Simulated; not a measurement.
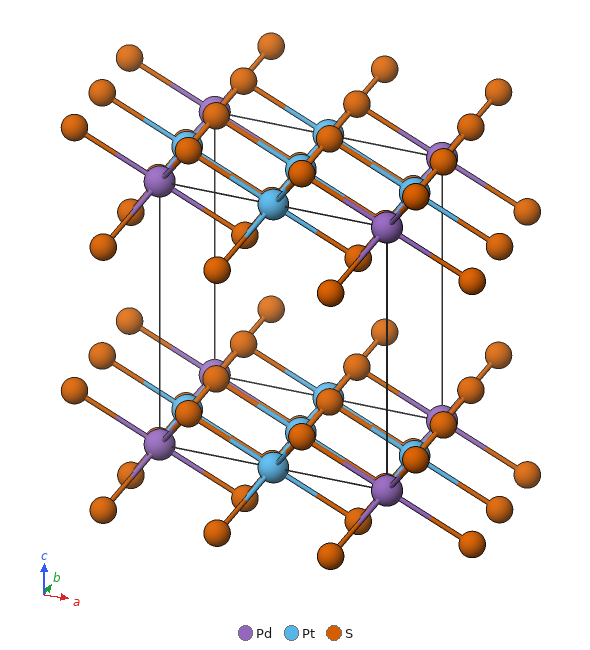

Drawn in the ball-and-stick manner and seen slightly off an axis. Thin lines show the conventional unit cell, with boundary atoms drawn in all their periodic places. The bonded neighbours beyond the faces are included.

PdPt3S8, space group P-3m1 (No. 164), a = 7.144 Å, b = 7.144 Å, c = 6.460 Å, α = 90.00°, β = 90.00°, γ = 120.00°. Provenance: a structure type filled with these elements by a generator (whether the compound takes this form wasn't checked). Earlier steps of the study, as a rule a relaxation of our own, may have changed the cell and positions, so they can lie some per cent off the listed ones. A calculation with the program used it as input.

This one geometry was computed with an electronic-structure code (DFT, plane waves, PAW) at three levels of theory: r2SCAN, PBE and PBEsol.

### Which level gives the highest pressure at this volume, and what does that say about its equilibrium volume?

Highest: PBE (0.0 GPa), which points to the largest equilibrium volume. Lowest, with the smallest volume: PBEsol (-3.5 GPa). Levels within 0.5 GPa of each other can't be told apart.

### How does the band gap change with the level of theory?

PBEsol: a gap of 1.05 eV, indirect; PBE: a gap of 1.08 eV, indirect; r2SCAN: a gap of 1.23 eV, indirect.

### Collect the results in a table.

| level | cutoff (eV) | k-mesh of the run's cell | gap (eV) | pressure (GPa) |
| --- | --- | --- | --- | --- |
| r2SCAN | 500 | 6×6×4 | 1.23 | -1.9 |
| PBE | 420 | 6×6×4 | 1.08 | 0.0 |
| PBEsol | 420 | 6×6×4 | 1.05 | -3.5 |

Gaps are taken on the k-mesh, the band path or extra points of each run.

Wall time of the runs with 12 atoms in the input: PBE single point, 44 s; PBEsol single point, 44 s; r2SCAN single point, 70 s. They ran on 4 threads of Intel Xeon Platinum 8259CL (Skylake/Cascade Lake). Launch command: `dft run input.yaml --threads 4 --pin off --max-ram 8192MiB --backend cpu --events-out ev --progress --plain --runs-dir out`. Each time covers all that its run computed. The hosts were shared, so the times are rough. The program was a development build.
